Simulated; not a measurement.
# Bridging oxygens in 40B₂O₃–36SiO₂–24BaO (mol %) glass

A 40B₂O₃–36SiO₂–24BaO (mol %) glass at 3.35 g/cm³. 89 atoms were held at 2800 K for 0.75 ps with the machine-learned potential MACE-MP-0b2 and cooled to 300 K within 5 ps, which gives the atoms little time to settle. After that the atoms were relaxed with LDA in the fixed cell.

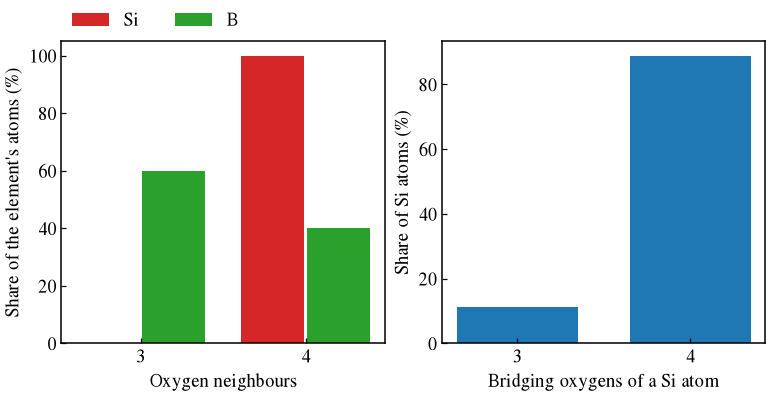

All 9 Si atoms have four oxygen neighbours. Of the 20 B atoms 12 have three oxygen neighbours and 8 have four. Bonds to Ba aren't counted here. An oxygen bridges where it is bound to two or more Si or B atoms: 48 of the 54 oxygens do, 6 hang on one such atom. On average a Si atom has 3.89 bridging oxygens. Neighbouring units (each a Si or B atom with its oxygens) share one corner each, never an edge.

Values given without a source come from calculations.

Measured cost: 4.4 min on 4 threads of Arm Neoverse V1, shared host (relaxation of atoms, LDA, Ba6Si9B20O54, 89 atoms, k-mesh 1×1×1, cutoff 420 eV).
